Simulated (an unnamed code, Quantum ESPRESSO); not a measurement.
# Ir(100) under a row of overlayers, part 5 of 9

Which overlayers raise and which lower the work function of Ir(100), and does electronegativity predict it?

Quantum ESPRESSO 7.5; plane-wave DFT, LDA, GBRV ultrasoft pseudopotentials; geometry by the unnamed code with PAW datasets.

So far. Step 6 (SCF with pw.x, C overlayer): The covered face stands at 6.09 eV against 5.92 eV when clean. Step 6 (SCF with pw.x, C overlayer): Inside the slab this potential holds the local part of the pseudopotentials, which can be repulsive at the nuclei; only its value in the vacuum has a meaning of its own.

### 7. Projected density of states, C overlayer

The input, C.pdos.in:

```
&projwfc
  prefix = 'C.esm'
  outdir = './out'
  filpdos = 'C.pdos'
  Emin = -13.994
  Emax = -1.994
  DeltaE = 0.1
  ngauss = 0
  degauss = 0.01
/
```

Command:

```
$ OMP_NUM_THREADS=1 mpirun -n 4 projwfc.x -in C.pdos.in > C.pdos.out
```

Numbers of over 12 decimals in the logs are rounded to 6 here.

What it wrote:

```text
[banner, memory and clock lines left out]
Program PROJWFC v.7.5 starts

          URL

     ./out/C.esm.save/

     IMPORTANT: XC functional enforced from input :
     Exchange-correlation= PZ
                           (   1   1   0   0   0   0   0)
     Any further DFT definition will be discarded
     Please, verify this is what you really want

     negative rho (up, down):  1.524E+00 0.000E+00

     Gaussian broadening (read from input): ngauss,degauss=   0    0.010000

     Calling projwave ....
     one sub-group per band group will be used

     linear algebra parallelized on   4 procs

  Problem Sizes
  natomwfc =           64
  nx       =           32
  nbnd     =           48
  nkstot   =           21
  npwx     =         1438
  nkb      =          113

     Atomic states used for projection
     (read from pseudopotential files):

     state #   1: atom   1 (Ir ), wfc  1 (l=1 m= 1)
     state #   2: atom   1 (Ir ), wfc  1 (l=1 m= 2)
     state #   3: atom   1 (Ir ), wfc  1 (l=1 m= 3)
     state #   4: atom   1 (Ir ), wfc  2 (l=2 m= 1)
     state #   5: atom   1 (Ir ), wfc  2 (l=2 m= 2)
     state #   6: atom   1 (Ir ), wfc  2 (l=2 m= 3)
     state #   7: atom   1 (Ir ), wfc  2 (l=2 m= 4)
     state #   8: atom   1 (Ir ), wfc  2 (l=2 m= 5)
     state #   9: atom   1 (Ir ), wfc  3 (l=0 m= 1)
     state #  10: atom   1 (Ir ), wfc  4 (l=1 m= 1)
     state #  11: atom   1 (Ir ), wfc  4 (l=1 m= 2)
     state #  12: atom   1 (Ir ), wfc  4 (l=1 m= 3)
     state #  13: atom   2 (Ir ), wfc  1 (l=1 m= 1)
     state #  14: atom   2 (Ir ), wfc  1 (l=1 m= 2)
     state #  15: atom   2 (Ir ), wfc  1 (l=1 m= 3)
     state #  16: atom   2 (Ir ), wfc  2 (l=2 m= 1)
     state #  17: atom   2 (Ir ), wfc  2 (l=2 m= 2)
     state #  18: atom   2 (Ir ), wfc  2 (l=2 m= 3)
     state #  19: atom   2 (Ir ), wfc  2 (l=2 m= 4)
     state #  20: atom   2 (Ir ), wfc  2 (l=2 m= 5)
     state #  21: atom   2 (Ir ), wfc  3 (l=0 m= 1)
     state #  22: atom   2 (Ir ), wfc  4 (l=1 m= 1)
     state #  23: atom   2 (Ir ), wfc  4 (l=1 m= 2)
     state #  24: atom   2 (Ir ), wfc  4 (l=1 m= 3)
     state #  25: atom   3 (Ir ), wfc  1 (l=1 m= 1)
     state #  26: atom   3 (Ir ), wfc  1 (l=1 m= 2)
     state #  27: atom   3 (Ir ), wfc  1 (l=1 m= 3)
     state #  28: atom   3 (Ir ), wfc  2 (l=2 m= 1)
     state #  29: atom   3 (Ir ), wfc  2 (l=2 m= 2)
     state #  30: atom   3 (Ir ), wfc  2 (l=2 m= 3)
     state #  31: atom   3 (Ir ), wfc  2 (l=2 m= 4)
     state #  32: atom   3 (Ir ), wfc  2 (l=2 m= 5)
     state #  33: atom   3 (Ir ), wfc  3 (l=0 m= 1)
     state #  34: atom   3 (Ir ), wfc  4 (l=1 m= 1)
     state #  35: atom   3 (Ir ), wfc  4 (l=1 m= 2)
     state #  36: atom   3 (Ir ), wfc  4 (l=1 m= 3)
     state #  37: atom   4 (Ir ), wfc  1 (l=1 m= 1)
     state #  38: atom   4 (Ir ), wfc  1 (l=1 m= 2)
     state #  39: atom   4 (Ir ), wfc  1 (l=1 m= 3)
     state #  40: atom   4 (Ir ), wfc  2 (l=2 m= 1)
     state #  41: atom   4 (Ir ), wfc  2 (l=2 m= 2)
     state #  42: atom   4 (Ir ), wfc  2 (l=2 m= 3)
     state #  43: atom   4 (Ir ), wfc  2 (l=2 m= 4)
     state #  44: atom   4 (Ir ), wfc  2 (l=2 m= 5)
     state #  45: atom   4 (Ir ), wfc  3 (l=0 m= 1)
     state #  46: atom   4 (Ir ), wfc  4 (l=1 m= 1)
     state #  47: atom   4 (Ir ), wfc  4 (l=1 m= 2)
     state #  48: atom   4 (Ir ), wfc  4 (l=1 m= 3)
     state #  49: atom   5 (Ir ), wfc  1 (l=1 m= 1)
     state #  50: atom   5 (Ir ), wfc  1 (l=1 m= 2)
     state #  51: atom   5 (Ir ), wfc  1 (l=1 m= 3)
     state #  52: atom   5 (Ir ), wfc  2 (l=2 m= 1)
     state #  53: atom   5 (Ir ), wfc  2 (l=2 m= 2)
     state #  54: atom   5 (Ir ), wfc  2 (l=2 m= 3)
     state #  55: atom   5 (Ir ), wfc  2 (l=2 m= 4)
     state #  56: atom   5 (Ir ), wfc  2 (l=2 m= 5)
     state #  57: atom   5 (Ir ), wfc  3 (l=0 m= 1)
     state #  58: atom   5 (Ir ), wfc  4 (l=1 m= 1)
     state #  59: atom   5 (Ir ), wfc  4 (l=1 m= 2)
     state #  60: atom   5 (Ir ), wfc  4 (l=1 m= 3)
     state #  61: atom   6 (C  ), wfc  1 (l=0 m= 1)
     state #  62: atom   6 (C  ), wfc  2 (l=1 m= 1)
     state #  63: atom   6 (C  ), wfc  2 (l=1 m= 2)
     state #  64: atom   6 (C  ), wfc  2 (l=1 m= 3)

[... projections of each state ...]
Lowdin Charges:

     Atom #   1: total charge =  14.9828, s =  0.4366,
     Atom #   1: total charge =  14.9828, p =  6.8494, pz=  2.2070, px=  2.3212, py=  2.3212,
     Atom #   1: total charge =  14.9828, d =  7.6968, dz2=  1.6330, dxz=  1.5326, dyz=  1.5326, dx2-y2=  1.4864, dxy=  1.5123,
     Atom #   2: total charge =  14.9928, s =  0.3407,
     Atom #   2: total charge =  14.9928, p =  7.0499, pz=  2.3721, px=  2.3389, py=  2.3389,
     Atom #   2: total charge =  14.9928, d =  7.6022, dz2=  1.6298, dxz=  1.4396, dyz=  1.4396, dx2-y2=  1.4929, dxy=  1.6003,
     Atom #   3: total charge =  14.9707, s =  0.3358,
     Atom #   3: total charge =  14.9707, p =  7.0347, pz=  2.3511, px=  2.3418, py=  2.3418,
     Atom #   3: total charge =  14.9707, d =  7.6002, dz2=  1.6239, dxz=  1.4504, dyz=  1.4504, dx2-y2=  1.4718, dxy=  1.6038,
     Atom #   4: total charge =  15.0458, s =  0.3396,
     Atom #   4: total charge =  15.0458, p =  6.9974, pz=  2.3273, px=  2.3351, py=  2.3351,
     Atom #   4: total charge =  15.0458, d =  7.7088, dz2=  1.6049, dxz=  1.5115, dyz=  1.5115, dx2-y2=  1.4572, dxy=  1.6237,
     Atom #   5: total charge =  14.9845, s =  0.3607,
     Atom #   5: total charge =  14.9845, p =  7.0658, pz=  2.3174, px=  2.3742, py=  2.3742,
     Atom #   5: total charge =  14.9845, d =  7.5580, dz2=  1.6242, dxz=  1.5347, dyz=  1.5347, dx2-y2=  1.4736, dxy=  1.3907,
     Atom #   6: total charge =   3.9271, s =  1.1908,
     Atom #   6: total charge =   3.9271, p =  2.7363, pz=  0.9163, px=  0.9100, py=  0.9100,
     Atom #   6: total charge =   3.9271, d =  0.0000, dz2=  0.0000, dxz=  0.0000, dyz=  0.0000, dx2-y2=  0.0000, dxy=  0.0000,
     Spilling Parameter:   0.0012

Note: The following floating-point exceptions are signalling: IEEE_DIVIDE_BY_ZERO IEEE_UNDERFLOW_FLAG IEEE_DENORMAL
Note: The following floating-point exceptions are signalling: IEEE_DIVIDE_BY_ZERO IEEE_UNDERFLOW_FLAG IEEE_DENORMAL
Note: The following floating-point exceptions are signalling: IEEE_DIVIDE_BY_ZERO IEEE_UNDERFLOW_FLAG IEEE_DENORMAL
Note: The following floating-point exceptions are signalling: IEEE_DIVIDE_BY_ZERO IEEE_UNDERFLOW_FLAG IEEE_DENORMAL
```

Read from the output:

| Property | Result |
| --- | --- |
| spilling of the projection | 0.0012 |

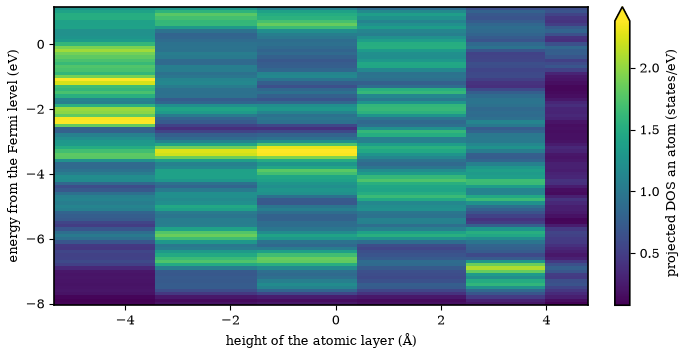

Projected DOS an atom over height of the atomic layer and energy from the Fermi level. Columns are the atomic layers from the bottom up.

The atomic orbitals miss 0.1 % of the occupied states; for empty states the projections can miss much more.

### 8. Relaxation with the unnamed code, O overlayer

Level of this step: plane-wave DFT, PBE, unnamed-code PAW (unnamed code).

System of this step: Ir(100), 5 layers, one monolayer of O on hollow sites. The cell holds 6 atoms: 5 Ir and 1 O. Its edges and angles: a = 2.715 Å, b = 2.715 Å, c = 26.680 Å, α = 90.0°, β = 90.0°, γ = 90.0°. It derives from Ir. Vacuum lies along c.

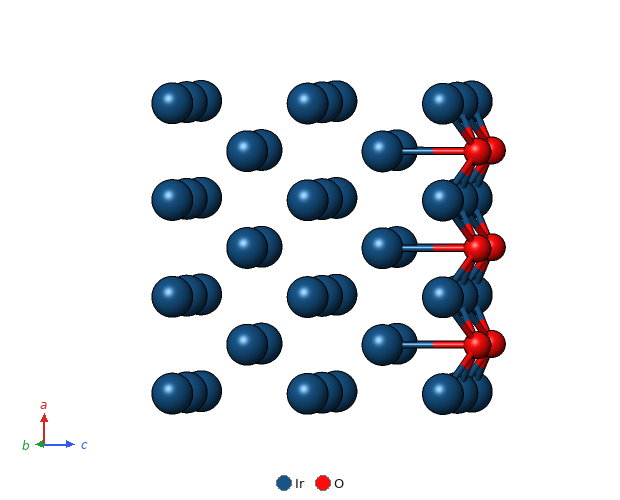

The cell of this step (iridium blue, oxygen red). 3×2×1 cells are drawn. Some periodic images of atoms are drawn too.

The input, input.yaml:

```yaml
crystal:
  lattice:
    - [2.7152900398, 0.0, 0.0]
    - [0.0, 2.7152900398, 0.0]
    - [0.0, 0.0, 26.68]
  atoms:
    - { symbol: Ir, position: [0.0, 0.0, 0.3110944528] }
    - { symbol: Ir, position: [0.5, 0.5, 0.3830584708] }
    - { symbol: Ir, position: [0.0, 0.0, 0.4550224888] }
    - { symbol: Ir, position: [0.5, 0.5, 0.5269865067] }
    - { symbol: Ir, position: [0.0, 0.0, 0.5989505247] }
    - { symbol: O, position: [0.5, 0.5, 0.6279470696] }
kpoints:
  mp_grid: { grid: [10, 10, 1] }
hamiltonian:
  xc: pbe
scf:
  occupations: { method: fermi_dirac, width: 0.1 }
  convergence: { dr2_threshold: 1.0e-08 }
efield:
  axis: 3
  dipole_correction: true
  ramp_position: 0.97
  ramp_width: 0.04
relax:
  f_tol: 0.01
  constraints: [{ sites: [0, 1, 2] }]
output:
  write_potential: true
  write_density: true
  volumetric_format: npy
```

Command:

```
$ dft run input.yaml --threads 4 --pin off --max-ram 8192MiB --backend cpu --events-out ev --progress --plain --runs-dir out
```

What it wrote:

```text
[...]
Crystal: 6 atoms, lattice volume = 196.706 Å³
Basis set: ecut = 420 eV, 3917 PW (Γ), exchange–correlation on 40×40×360 points (8 copies of the dense FFT grid, shifted against one another)
Bands: 55, of which v1, the nominal top of the filled ones, is band 46 counted from 1 (45 counted from 0)
Symmetry: 8 space group operations
[...]
atoms:
    - { symbol: Ir, position: [0.0, 0.0, 0.3110944528] }
    - { symbol: Ir, position: [0.500000, 0.500000, 0.3830584708] }
    - { symbol: Ir, position: [0.0, 0.0, 0.455022] }
    - { symbol: Ir, position: [0.500000, 0.500000, 0.529873] }
    - { symbol: Ir, position: [3.79873843408173e-18, 0, 0.600940] }
    - { symbol: O, position: [0.500000, 0.500000, 0.645017] }
[key lines of the parts left out:]
SCF converged after 7 iterations
Free energy (F): -60239.521254 eV
Fermi energy:    5.789080 eV
Dipole field:    D = -0.048232 V/Å  (p = -0.052431 e·Å, saw-weighted, corrected)
Work function:   Φ+ = 6.8450 eV   Φ− = 5.5582 eV
```

Run time: 19 s. Hardware: 4 threads; peak memory 0.76 GiB.

Step by step:

| step | energy less that of the first step (eV) | largest force component (eV/Å) |
| --- | --- | --- |
| 1 | 0.0000 | 4.0582 |
| 2 | -0.6115 | 2.1126 |
| 3 | -0.8714 | 1.1734 |
| 4 | -0.9180 | 0.3120 |
| 5 | -0.9222 | 0.0576 |
| 6 | -0.9223 | 0.0096 |

Forces are held to the 8 operations that the run works with; a distortion that breaks them can't arise in this run.

The atoms that moved most (Å):

| atom | dx | dy | dz | length |
| --- | --- | --- | --- | --- |
| O6 | 0.000 | 0.000 | 0.455 | 0.455 |
| Ir4 | 0.000 | 0.000 | 0.077 | 0.077 |
| Ir5 | 0.000 | 0.000 | 0.053 | 0.053 |

Final coordinates:

```cif
data_structure
_symmetry_space_group_name_H-M 'P 1'
_symmetry_Int_Tables_number 1
_cell_length_a 2.7153
_cell_length_b 2.7153
_cell_length_c 26.6800
_cell_angle_alpha 90.000
_cell_angle_beta 90.000
_cell_angle_gamma 90.000
_cell_volume 196.71
loop_
_atom_site_label
_atom_site_type_symbol
_atom_site_fract_x
_atom_site_fract_y
_atom_site_fract_z
_atom_site_occupancy
Ir1 Ir 0.00000 0.00000 0.31109 1
Ir2 Ir 0.50000 0.50000 0.38306 1
Ir3 Ir 0.00000 0.00000 0.45502 1
Ir4 Ir 0.50000 0.50000 0.52987 1
Ir5 Ir 0.00000 0.00000 0.60094 1
O6 O 0.50000 0.50000 0.64502 1
```

The relaxation lowers the energy by 154 meV an atom. Held were the atoms numbered 1, 2 and 3; the forces quoted are those on the free ones.

Read from the output:

| Item | Value |
| --- | --- |
| free energy | -60239.5213 eV |
| energy at zero smearing | -60239.4249 eV |
| smearing term TS | 0.1927 eV |
| Fermi energy | 5.789 eV |
| work function of the upper face | 6.845 eV |
| work function of the lower face | 5.558 eV |
| dipole along the normal | -0.05243 e·Å |

(Part 5 of 9 ends here.)

[Logs are printed without paths, hosts, clocks, repeated set-up lines and the standing remarks that a program may print on its own settings, such as how far it seeks lower states.]

[Hosts, paths, dates, database ids (printed as entryN), source tags and the programs' standing remarks are cut or masked in the printed files.]

[Maps of the electrostatic potential energy from the unnamed code leave out the sawtooth potential of an applied field or a dipole correction, so their vacuum need not be flat; planar profiles and work functions include it.]
